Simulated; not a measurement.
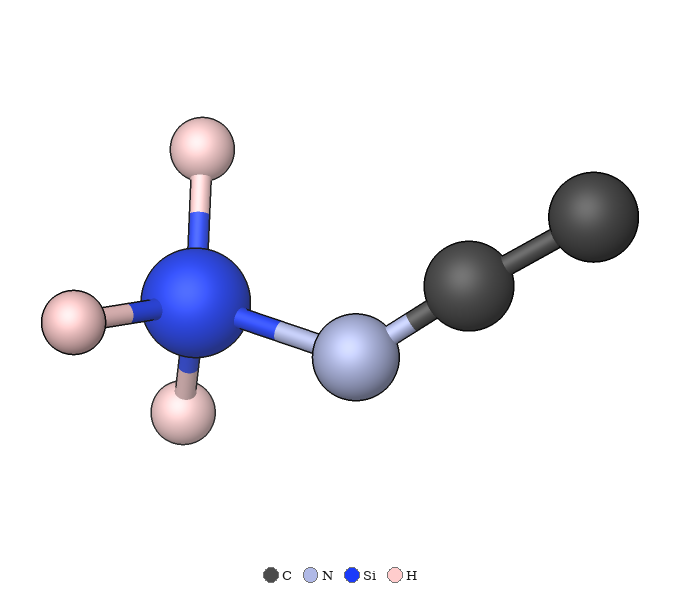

Computed geometry: PBE-D4/def2-SVP optimisation. No frequency run is at hand to confirm it as a minimum. Properties computed with RKS PBE-D4/def2-SVP.

Computed properties:

The species is C₂H₃NSi.
- dipole moment: 4.17 D
- dispersion correction: −12.8 kJ/mol

Time and hardware: the run behind this (7 atoms in its input) needed 16 s of wall time on 2 threads of Arm Neoverse V1. The host was shared, and the program was a development build.
